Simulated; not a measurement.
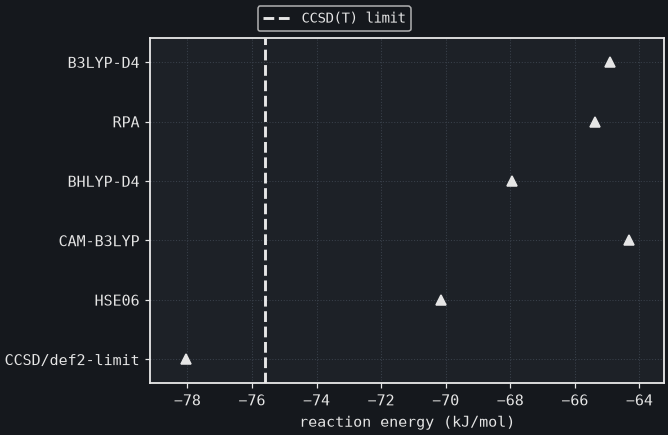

Electronic reaction energy of C₂H₄F₂O (FCOCF) + H₂ ([H][H]) → C₂H₅FO (COCF) + HF (F) (SMILES in brackets) at several levels (functionals in def2-TZVPP unless a basis is named), isolated molecules at PBE0-D4 triple-zeta geometries, minima by their frequencies, no zero-point or thermal terms. The line is frozen-core CCSD(T) at the basis limit (MP2 extrapolated from triple and quadruple zeta, plus CCSD(T) less MP2 in a smaller set). RPA holds a correlation term that converges slowly with the basis, so part of the distance to the limit is basis error. No dispersion term is added to CAM-B3LYP and HSE06. The limit lies 4.5 kJ/mol from CCSD(T)/def2-TZVPP, so the line itself is uncertain by a part of that.

**What range do the values span, the line included?**

From −78.1 kJ/mol (CCSD/def2-limit) to −64.3 kJ/mol (CAM-B3LYP).

**Give the values.**

```tsv
level	kJ/mol	less CCSD(T) limit
B3LYP-D4	−64.9	10.7
RPA	−65.4	10.2
BHLYP-D4	−67.9	7.6
CAM-B3LYP	−64.3	11.2
HSE06	−70.1	5.4
CCSD/def2-limit	−78.1	−2.5
CCSD(T) limit	−75.6	0.0
```

Caveats: one conformer of each flexible molecule.
